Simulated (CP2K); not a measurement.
**CHBClFO (SMILES FC1OB1Cl): a chain of runs**

We compute a geometry optimisation (GFN0-xTB), then a short trajectory (GFN0-xTB) of CHBClFO. 

Program for the calculation: CP2K 2026.2.

4 further runs of the same task are left out: 2 that didn't finish, 2 set aside as unsound or not needed.

## 1. The structure to begin with

CHBClFO: 6 atoms, total charge 0, spin state singlet. SMILES: `FC1OB1Cl`. The coordinates come from a PBE0-D4/def2-TZVP relaxation. The run starts from this shape.

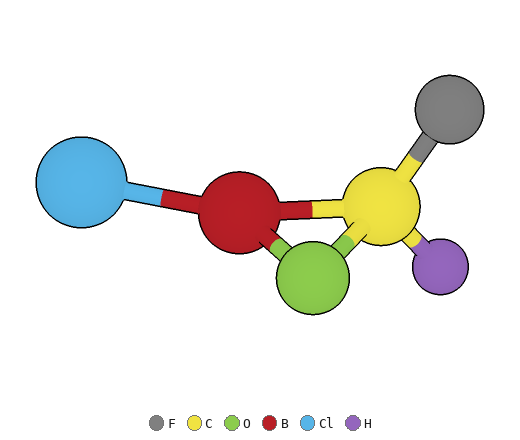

The structure, seen from a chosen angle (fluorine grey, carbon yellow, oxygen green, boron red, chlorine blue, hydrogen purple).

## 2. A structure relaxation at GFN0-xTB (run 1)

File molecule.xyz:

```xyz
6

F     -0.276000    -1.630800     0.652800
C     -0.007100    -0.311100     0.617700
O      1.091300     0.017600    -0.302500
B     -0.111800     0.466800    -0.666600
Cl    -0.812000     1.324200    -1.969000
H      0.157700     0.069100     1.621300
```

File molecule.inp:

```
&GLOBAL
   PROJECT_NAME molecule
   RUN_TYPE GEO_OPT
   PRINT_LEVEL LOW
&END GLOBAL

&FORCE_EVAL
   METHOD QUICKSTEP
   &DFT
      # Quickstep
      &QS
         METHOD XTB
         EPS_DEFAULT 1.0E-10
         &XTB
            GFN_TYPE 0
            CHECK_ATOMIC_CHARGES F
         &END XTB
      &END QS
      # isolated system
      &POISSON
         PERIODIC NONE
         POISSON_SOLVER ANALYTIC
      &END POISSON
      &SCF
         SCF_GUESS ATOMIC
         EPS_SCF 1.0E-07
         MAX_SCF 150
         ADDED_MOS 2
         &DIAGONALIZATION
            ALGORITHM STANDARD
         &END DIAGONALIZATION
         &MIXING
            METHOD DIRECT_P_MIXING
            ALPHA 0.4
         &END MIXING
         &SMEAR ON
            METHOD FERMI_DIRAC
            ELECTRONIC_TEMPERATURE [K] 300
         &END SMEAR
      &END SCF
      # extra output
      &PRINT
         &MOMENTS
            PERIODIC F
            REFERENCE COM
            MAX_MOMENT 1
         &END MOMENTS
         &MULLIKEN OFF
         &END MULLIKEN
         &HIRSHFELD OFF
         &END HIRSHFELD
      &END PRINT
   &END DFT
   # structure
   &SUBSYS
      &CELL
         ABC 17.9 19 19.6
         PERIODIC NONE
      &END CELL
      &TOPOLOGY
         COORD_FILE_NAME molecule.xyz
         COORD_FILE_FORMAT XYZ
         &CENTER_COORDINATES
         &END CENTER_COORDINATES
      &END TOPOLOGY
   &END SUBSYS
&END FORCE_EVAL

&MOTION
   &GEO_OPT
      OPTIMIZER BFGS
      MAX_ITER 100
      MAX_FORCE 4.5E-04
      RMS_FORCE 3.0E-04
   &END GEO_OPT
   # extra output
   &PRINT
      &TRAJECTORY
         &EACH
            GEO_OPT 1
         &END EACH
      &END TRAJECTORY
      &FORCES ON
         &EACH
            GEO_OPT 1
         &END EACH
      &END FORCES
      &RESTART OFF
      &END RESTART
      &RESTART_HISTORY OFF
      &END RESTART_HISTORY
   &END PRINT
&END MOTION
```

The run is started by

```
$ OMP_NUM_THREADS=1 cp2k.psmp molecule.inp > molecule.out
```

The log of the run:

```text
CP2K| version string:                                       CP2K version 2026.2
 CP2K| Input file name                                              molecule.inp

 GLOBAL| Basis set file name                                           BASIS_SET
 GLOBAL| Potential file name                                           POTENTIAL
 GLOBAL| Coordinate file name                                       molecule.xyz
 GLOBAL| Method name                                                        CP2K
 GLOBAL| Project name                                                   molecule
 GLOBAL| Run type                                                        GEO_OPT
 GLOBAL| FFT library                                                       FFTW3
 GLOBAL| Diagonalization library                                       ScaLAPACK
 GLOBAL| Global print level                                                  LOW
 GLOBAL| Total number of message passing processes                             1
 GLOBAL| Number of threads for this process                                    1
 GLOBAL| CPU model name                          AMD EPYC 7R43 64-Core Processor

 GENERATE|  Preliminary Number of Bonds generated:                             0
 GENERATE|  Achieved consistency in connectivity generation.

 TOTAL NUMBERS AND MAXIMUM NUMBERS

  Total number of            - Atomic kinds:                                   6
                             - Atoms:                                          6
                             - Shell sets:                                    13
                             - Shells:                                        13
                             - Primitive Cartesian functions:                 82
                             - Cartesian basis functions:                     28
                             - Spherical basis functions:                     27

  Maximum angular momentum of the orbital basis functions:                     2
                        added MOs                                         2    0
                        --------------------------------------------------------
                        Smear method:                                FERMI_DIRAC
                        Electronic temperature [K]:                        300.0
                        Electronic temperature [a.u.]:                  9.50E-04
                        Accuracy threshold:                             1.00E-10
                        --------------------------------------------------------
                        No outer SCF

 BFGS| Use rational function optimization for step estimation:                NO
 BFGS| Use model Hessian for initial guess:                                  YES
 BFGS| Restart Hessian:                                                       NO
 BFGS| Trust radius:                                                       0.472

 *******************************************************************************
 ***                     STARTING GEOMETRY OPTIMIZATION                      ***
 ***                                   BFGS                                  ***
 *******************************************************************************
 EEQ| Molecular solver time[s]                                             0.000

 Extrapolation method: initial_guess

 Number of electrons:                                                         28
 Number of occupied orbitals:                                                 14
 Number of molecular orbitals:                                                16

 Number of orbital functions:                                                 27
 Number of independent orbital functions:                                     27

 Diagonalization                       Time:      0.00            -15.4009560001
  Core Hamiltonian energy:                                    -15.40989507717586
  Repulsive potential energy:                                   0.04663521344275
  SRB Correction energy:                                       -0.04394618808756
  Charge equilibration energy:                                 -0.03638694145717
  Dispersion energy:                                           -0.00130919492303
  Electronic entropic energy:                                  -0.00000000000000
  Fermi energy:                                                -0.24747732721456

  Total energy:                                               -15.40095600011330

 TB_DIPOLE| Dipole type                                             non-periodic
 TB_DIPOLE| Ref. Point [Bohr]      16.29425052      18.59537401      17.63724642
 TB_DIPOLE| Moment [a.u.]          -0.35951452       0.66806536       0.08799139
 TB_DIPOLE| Moment [Debye]         -0.91379467       1.69805260       0.22365178
 TB_DIPOLE| Derivative [a.u.]       0.00000000       0.00000000       0.00000000
 EEQ| Molecular solver time[s]                                             0.000
 EEQ| Molecular solver time[s]                                             0.000

 ENERGY| Total FORCE_EVAL ( QS ) energy [hartree]            -15.400956000113300

 OPT| **************************************************************************
 OPT| Step number                                                              0
 OPT| Optimization method                                                   BFGS
 OPT| Total energy [hartree]                                      -15.4009560001
 OPT| Used time [s]                                                        0.010
 OPT| **************************************************************************
 OPT| Estimated peak process memory [MiB]                                    189

[... 18 lines left out ...]
  Charge equilibration energy:                                 -0.03627610168898
[... 4 lines left out ...]
  Total energy:                                               -15.40281351848680
[... 4 lines left out ...]
 TB_DIPOLE| Moment [Debye]         -0.82068378       2.00107399      -0.20111117
[... 20 lines left out ...]
 OPT| Maximum step size is converged                                          NO
[... 7 lines left out ...]
 OPT| Maximum gradient is converged                                           NO
[... 23 lines left out ...]
  Repulsive potential energy:                                   0.03816479998044
[... 3 lines left out ...]
  Electronic entropic energy:                                  -0.00000000000000
[... 5 lines left out ...]
 TB_DIPOLE| Ref. Point [Bohr]      16.27571575      18.59081851      17.65196196
[... 11 lines left out ...]
 OPT| Total energy [hartree]                                      -15.4039857549
[... 14 lines left out ...]
 OPT| RMS step size is converged                                              NO
[... 7 lines left out ...]
 OPT| RMS gradient is converged                                               NO
[... 21 lines left out ...]
  Charge equilibration energy:                                 -0.03627775737567
[... 4 lines left out ...]
  Total energy:                                               -15.40414414362849
[... 4 lines left out ...]
 TB_DIPOLE| Moment [Debye]         -0.62260805       2.44261282      -0.89183394
[... 20 lines left out ...]
 OPT| Maximum step size is converged                                          NO
[... 7 lines left out ...]
 OPT| Maximum gradient is converged                                           NO
[... 23 lines left out ...]
  Repulsive potential energy:                                   0.04092568274041
[... 3 lines left out ...]
  Electronic entropic energy:                                  -0.00000000000000
[... 5 lines left out ...]
 TB_DIPOLE| Ref. Point [Bohr]      16.27215139      18.58213410      17.66482536
[... 11 lines left out ...]
 OPT| Total energy [hartree]                                      -15.4042265874
[... 14 lines left out ...]
 OPT| RMS step size is converged                                              NO
[... 7 lines left out ...]
 OPT| RMS gradient is converged                                               NO
[... 21 lines left out ...]
  Charge equilibration energy:                                 -0.03633514058792
[... 4 lines left out ...]
  Total energy:                                               -15.40423548941845
[... 4 lines left out ...]
 TB_DIPOLE| Moment [Debye]         -0.57266519       2.46219322      -0.92612605
[... 20 lines left out ...]
 OPT| Maximum step size is converged                                          NO
[... 7 lines left out ...]
 OPT| Maximum gradient is converged                                           NO
[... 23 lines left out ...]
  Repulsive potential energy:                                   0.04142714985699
[... 3 lines left out ...]
  Electronic entropic energy:                                  -0.00000000000000
[... 5 lines left out ...]
 TB_DIPOLE| Ref. Point [Bohr]      16.27010785      18.58030251      17.66611728
[... 11 lines left out ...]
 OPT| Total energy [hartree]                                      -15.4042398318
[... 14 lines left out ...]
 OPT| RMS step size is converged                                              NO
[... 7 lines left out ...]
 OPT| RMS gradient is converged                                              YES
[... 18 lines left out ...]
  Core Hamiltonian energy:                                    -15.40796724253758
  Repulsive potential energy:                                   0.04138473261908
  SRB Correction energy:                                       -0.04632806883467
  Charge equilibration energy:                                 -0.03634414555604
  Dispersion energy:                                           -0.00131392661598
  Electronic entropic energy:                                  -0.00000000000000
  Fermi energy:                                                -0.24790426792927

  Total energy:                                               -15.40424058209052

 TB_DIPOLE| Dipole type                                             non-periodic
 TB_DIPOLE| Ref. Point [Bohr]      16.26953505      18.58012989      17.66590920
 TB_DIPOLE| Moment [a.u.]          -0.21341655       0.96304045      -0.35811491
 TB_DIPOLE| Moment [Debye]         -0.54245071       2.44780444      -0.91023722
 TB_DIPOLE| Derivative [a.u.]       0.00000000       0.00000000       0.00000000
 EEQ| Molecular solver time[s]                                             0.000
 EEQ| Molecular solver time[s]                                             0.000

 ENERGY| Total FORCE_EVAL ( QS ) energy [hartree]            -15.404240582090519

 OPT| **************************************************************************
 OPT| Step number                                                              7
 OPT| Optimization method                                                   BFGS
 OPT| Total energy [hartree]                                      -15.4042405821
 OPT| Effective energy change [hartree]                            -0.0000007503
 OPT| Predicted energy change [hartree]                            -0.0000005143
 OPT| Scaling factor                                                0.0000000000
 OPT| Step size                                                     0.0017739665
 OPT| Trust radius                                                  0.4724315332
 OPT| Decrease in energy                                                     YES
 OPT| Used time [s]                                                        0.013
 OPT|
 OPT| Maximum step size                                             0.0017739665
 OPT| Convergence limit for maximum step size                       0.0030000000
 OPT| Maximum step size is converged                                         YES
 OPT|
 OPT| RMS step size                                                 0.0008791601
 OPT| Convergence limit for RMS step size                           0.0015000000
 OPT| RMS step size is converged                                             YES
 OPT|
 OPT| Maximum gradient                                              0.0002280553
 OPT| Convergence limit for maximum gradient                        0.0004500000
 OPT| Maximum gradient is converged                                          YES
 OPT|
 OPT| RMS gradient                                                  0.0001033800
 OPT| Convergence limit for RMS gradient                            0.0003000000
 OPT| RMS gradient is converged                                              YES
 OPT| **************************************************************************
 OPT| Estimated peak process memory after this step [MiB]                    189

 *******************************************************************************
 ***                    GEOMETRY OPTIMIZATION COMPLETED                      ***
 *******************************************************************************

 write_final_structure: Optimization converged, writing XYZ file gladly:
  molecule-FINAL-1_7.xyz

 write_final_structure: Optimization converged, writing CIF file gladly:
  molecule-FINAL-1_7.cif

 write_final_structure: Done!

                    Reevaluating energy at the minimum
 EEQ| Molecular solver time[s]                                             0.000

 Extrapolation method: ASPC

 Number of electrons:                                                         28
 Number of occupied orbitals:                                                 14
 Number of molecular orbitals:                                                16

 Number of orbital functions:                                                 27
 Number of independent orbital functions:                                     27

 Diagonalization                       Time:      0.00            -15.4042405821
  Core Hamiltonian energy:                                    -15.40796724253758
  Repulsive potential energy:                                   0.04138473261908
  SRB Correction energy:                                       -0.04632806883467
  Charge equilibration energy:                                 -0.03634414555604
  Dispersion energy:                                           -0.00131392661598
  Electronic entropic energy:                                  -0.00000000000000
  Fermi energy:                                                -0.24790426792927

  Total energy:                                               -15.40424058209052

 TB_DIPOLE| Dipole type                                             non-periodic
 TB_DIPOLE| Ref. Point [Bohr]      16.26953505      18.58012989      17.66590920
 TB_DIPOLE| Moment [a.u.]          -0.21341655       0.96304045      -0.35811491
 TB_DIPOLE| Moment [Debye]         -0.54245071       2.44780444      -0.91023722
 TB_DIPOLE| Derivative [a.u.]       0.00000000       0.00000000       0.00000000

 ENERGY| Total FORCE_EVAL ( QS ) energy [hartree]            -15.404240582090519

 MEMORY| Estimated peak process memory [MiB]                                 189

 -------------------------------------------------------------------------------
 -                                                                             -
 -                                T I M I N G                                  -
 -                                                                             -
 -------------------------------------------------------------------------------
 SUBROUTINE                       CALLS  ASD         SELF TIME        TOTAL TIME
                                MAXIMUM       AVERAGE  MAXIMUM  AVERAGE  MAXIMUM
 CP2K                                 1  1.0    0.005    0.005    0.134    0.134
 cp_geo_opt                           1  2.0    0.000    0.000    0.104    0.104
 geoopt_bfgs                          1  3.0    0.002    0.002    0.104    0.104
 cp_eval_at                           9  4.0    0.001    0.001    0.094    0.094
 qs_forces                            8  5.0    0.001    0.001    0.083    0.083
 qs_energies                          9  5.9    0.001    0.001    0.080    0.080
 init_scf_run                         9  6.9    0.000    0.000    0.039    0.039
 scf_env_initial_rho_setup            9  7.9    0.000    0.000    0.036    0.036
 wfi_extrapolate                      9  8.9    0.001    0.001    0.034    0.034
 dbcsr_multiply_generic              56 11.7    0.002    0.002    0.029    0.029
 cp_dbcsr_plus_fm_fm_t               26 10.0    0.000    0.000    0.023    0.023
 qs_init_subsys                       1  2.0    0.004    0.004    0.021    0.021
 cp_dbcsr_sm_fm_multiply             30 10.4    0.000    0.000    0.021    0.021
 build_gfn0_xtb_matrices             17  7.0    0.014    0.014    0.020    0.020
 calculate_dm_sparse                 18  9.4    0.000    0.000    0.016    0.016
 -------------------------------------------------------------------------------

 -------------------------------------------------------------------------------
```

Run time: 1.2 s. Hardware: 1 thread of AMD EPYC 7R43 (Zen 3), shared host; peak memory 0.18 GiB.

The path in brief:

| step | energy from the first frame kept (eV) | largest force (eV/Å) |
| --- | --- | --- |
| 1 | 0.0000 | 1.1504 |
| 2 | -0.0319 | 0.3843 |
| 3 | -0.0362 | 0.1975 |
| 4 | -0.0385 | 0.0880 |
| 5 | -0.0387 | 0.0518 |
| 6 | -0.0388 | 0.0174 |
| 7 | -0.0388 | 0.0122 |
| 8 | -0.0388 | 0.0122 |

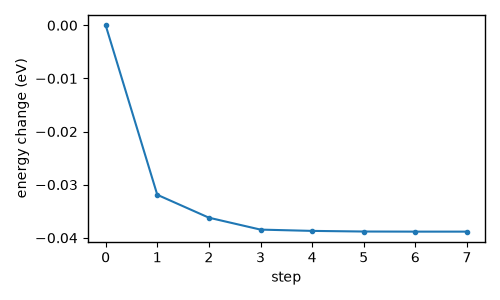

Energy along the run.

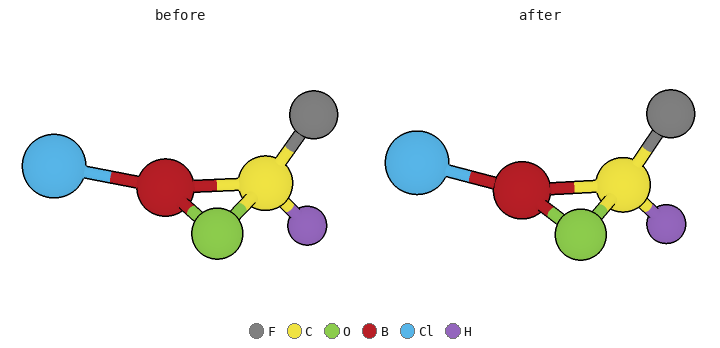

Before and after, at one scale.

After the run. Bond lengths: F1–C2 1.373 Å, C2–O3 1.449 Å, C2–B4 1.536 Å, O3–B4 1.351 Å, B4–Cl5 1.662 Å, C2–H6 1.083 Å. Angles: F1–C2–O3 110.5°, F1–C2–B4 118.8°, O3–C2–B4 53.7°, C2–O3–B4 66.4°, C2–B4–O3 59.9°, C2–B4–Cl5 150.4°, O3–B4–Cl5 149.8°, F1–C2–H6 109.1°, O3–C2–H6 114.8°, B4–C2–H6 131.8°.

(Continued in part 2 of 2.)
